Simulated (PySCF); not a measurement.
**Geometry relaxation of GeH2OF2**

GeH2OF2, computed with PBE0-D3(BJ)/def2-SVPD geometry optimisation, gas phase (PySCF 2.14.0).

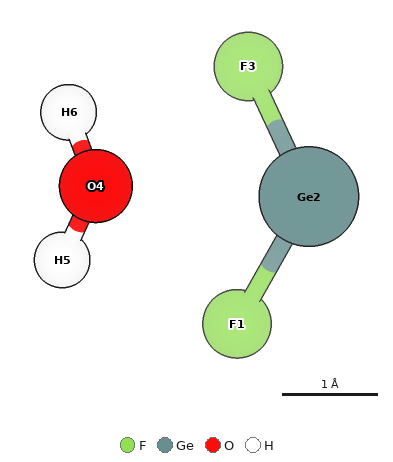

*The starting structure (ball-and-stick view, seen at a tilt; atoms are numbered from 1 in the order of the input). Sticks mark near contacts.*

Input
```
{"job": {"xc": "PBE0", "basis": "def2-SVPD", "d3": "d3bj", "grid": 2, "kind": "geom", "shake": 0.01}, "charge": 0, "multiplicity": 1, "parts": [{"atoms": "0-2", "charge": 0, "multiplicity": 1}, {"atoms": "3-5", "charge": 0, "multiplicity": 1}]}
F     -0.680739    -1.395240    -1.232904
Ge     0.715151    -0.625248    -0.310507
F     -0.383604     0.151989     0.974791
O      0.293374    -2.512970     1.057900
H     -0.413465    -2.934063     0.492722
H     -0.223157    -2.057547     1.763524
```

The first line tells a small driver script what to run in PySCF; the rest is the geometry in Å.

Machine: 1 CPU thread, shared host.

Launch command:
```bash
OMP_NUM_THREADS=1 python <driver script> task.json out
```

What the program printed
```
step   0  E = -2352.23144100  max force = 0.032030
step   1  E = -2352.23417480  max force = 0.020137
step   2  E = -2352.23564803  max force = 0.003125
step   3  E = -2352.23577548  max force = 0.002094
step   4  E = -2352.23586900  max force = 0.000588
step   5  E = -2352.23590583  max force = 0.000285
step   6  E = -2352.23592024  max force = 0.000477
step   7  E = -2352.23592720  max force = 0.000277
optimisation converged
```

Trajectory as extended XYZ (Å, eV, eV/Å), 8 frames, from step=0 to step=7
```
6
Properties=species:S:1:pos:R:3:forces:R:3 step=0 energy=-64007.47775
F    -0.6807   -1.3952   -1.2329    0.7489   0.3516   0.3716
Ge    0.7151   -0.6252   -0.3105   -1.6471  -0.2602   0.6514
F    -0.3836    0.1520    0.9748    0.7816  -0.4675  -0.7644
O     0.2934   -2.5130    1.0579   -1.3875   0.0792  -0.3519
H    -0.4135   -2.9341    0.4927    1.0115   0.5983   0.6807
H    -0.2232   -2.0575    1.7635    0.4926  -0.3014  -0.5874
6
Properties=species:S:1:pos:R:3:forces:R:3 step=1 energy=-64007.55214
F    -0.3431   -1.3944   -1.3094   -0.1519  -0.1564  -0.1940
Ge    0.6597   -0.5466   -0.0998    1.0355  -0.2976  -0.5042
F    -0.6886   -0.0113    0.8766   -0.8731   0.4145   0.6988
O     0.2822   -2.4711    1.0651    0.3219   0.2542   0.1290
H    -0.3422   -2.8762    0.4562   -0.2028  -0.1766  -0.2705
H    -0.2605   -2.0734    1.7569   -0.1296  -0.0380   0.1408
6
Properties=species:S:1:pos:R:3:forces:R:3 step=2 energy=-64007.59223
F    -0.3570   -1.4201   -1.3218   -0.0133  -0.0676   0.0373
Ge    0.6766   -0.5713   -0.1209   -0.0828   0.0376   0.1405
F    -0.6851    0.0146    0.9105    0.0902   0.0243  -0.0554
O     0.2821   -2.4420    1.0767    0.0060   0.0030  -0.1607
H    -0.3110   -2.8584    0.4315    0.0342  -0.0351   0.0374
H    -0.2980   -2.0960    1.7695   -0.0343   0.0377   0.0010
6
Properties=species:S:1:pos:R:3:forces:R:3 step=3 energy=-64007.59570
F    -0.3591   -1.4462   -1.2870   -0.0259  -0.0014  -0.0329
Ge    0.6753   -0.5763   -0.0973   -0.0701   0.0656   0.0132
F    -0.6843    0.0396    0.9226    0.1077  -0.0593  -0.0443
O     0.2828   -2.4341    1.0494   -0.0478   0.0173   0.0946
H    -0.3079   -2.8741    0.4181    0.0436   0.0102  -0.0296
H    -0.2992   -2.0820    1.7398   -0.0075  -0.0324  -0.0010
6
Properties=species:S:1:pos:R:3:forces:R:3 step=4 energy=-64007.59824
F    -0.3676   -1.4444   -1.2900   -0.0166  -0.0143  -0.0048
Ge    0.6753   -0.5755   -0.1060   -0.0157   0.0285   0.0119
F    -0.6718    0.0388    0.9220    0.0302  -0.0003  -0.0091
O     0.2806   -2.4304    1.0613   -0.0138  -0.0040   0.0204
H    -0.2918   -2.8729    0.4153    0.0228  -0.0061  -0.0034
H    -0.3172   -2.0887    1.7429   -0.0070  -0.0037  -0.0150
6
Properties=species:S:1:pos:R:3:forces:R:3 step=5 energy=-64007.59924
F    -0.3793   -1.4482   -1.2828   -0.0014   0.0021   0.0110
Ge    0.6741   -0.5725   -0.1105   -0.0016  -0.0143  -0.0037
F    -0.6597    0.0510    0.9244   -0.0058   0.0072   0.0054
O     0.2800   -2.4289    1.0688    0.0074   0.0045  -0.0079
H    -0.2700   -2.8820    0.4109    0.0092  -0.0042   0.0098
H    -0.3375   -2.0925    1.7348   -0.0079   0.0047  -0.0146
6
Properties=species:S:1:pos:R:3:forces:R:3 step=6 energy=-64007.59964
F    -0.3912   -1.4528   -1.2749   -0.0020   0.0012   0.0077
Ge    0.6717   -0.5755   -0.1117    0.0245   0.0036  -0.0187
F    -0.6521    0.0576    0.9288   -0.0243   0.0053   0.0134
O     0.2818   -2.4230    1.0725    0.0122  -0.0143  -0.0110
H    -0.2487   -2.8894    0.4081   -0.0010  -0.0115   0.0080
H    -0.3539   -2.0899    1.7228   -0.0094   0.0157   0.0006
6
Properties=species:S:1:pos:R:3:forces:R:3 step=7 energy=-64007.59982
F    -0.3964   -1.4521   -1.2717    0.0068   0.0099   0.0044
Ge    0.6714   -0.5734   -0.1137   -0.0019  -0.0143  -0.0124
F    -0.6502    0.0607    0.9304   -0.0103  -0.0045   0.0072
O     0.2828   -2.4232    1.0749    0.0088   0.0013  -0.0066
H    -0.2390   -2.8997    0.4109    0.0008  -0.0020   0.0079
H    -0.3611   -2.0853    1.7147   -0.0043   0.0094  -0.0004
```

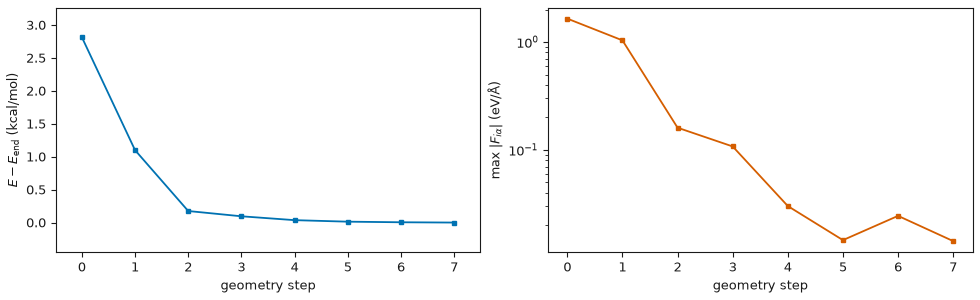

*Progress of the relaxation, step by step (steps are counted from 0).*

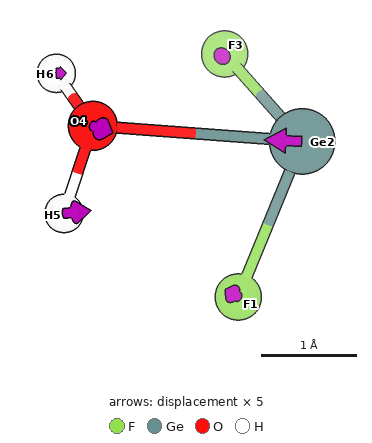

*The starting structure with the displacements as pink arrows, magnified 5 times (ball-and-stick view, seen at a tilt). The two geometries are laid on each other by the best rigid fit.*

Ge2 moves most after the best rigid fit: 0.083 Å. Largest moves by element: Ge 0.083 Å, H 0.066 Å, O 0.065 Å, F 0.046 Å. Among the contacts that change: Ge2–O4 2.369 → 2.233 Å, Ge2–F3 1.861 → 1.800 Å, F1–Ge2 1.842 → 1.804 Å, O4–H5 0.998 → 0.970 Å. Among the angles that change: Ge2–O4–H6 98.0° → 100.3°, H5–O4–H6 103.2° → 105.4°, F1–Ge2–F3 94.2° → 96.3°. After 7 geometry steps the energy has fallen by 2.82 kcal/mol. Largest force component: 1.6 eV/Å at the start, 0.014 eV/Å at the end. (Atoms are counted from 1 in the order of the input.)

Summary

```csv
quantity,value
outcome,converged
total energy,−2352.235927 hartree
dipole moment,2.35 D
point group,C1
wall time,38 s
peak memory,0.55 GiB
```

Hardware: one thread of Intel Xeon 6975P-C. The machine was shared with other jobs.
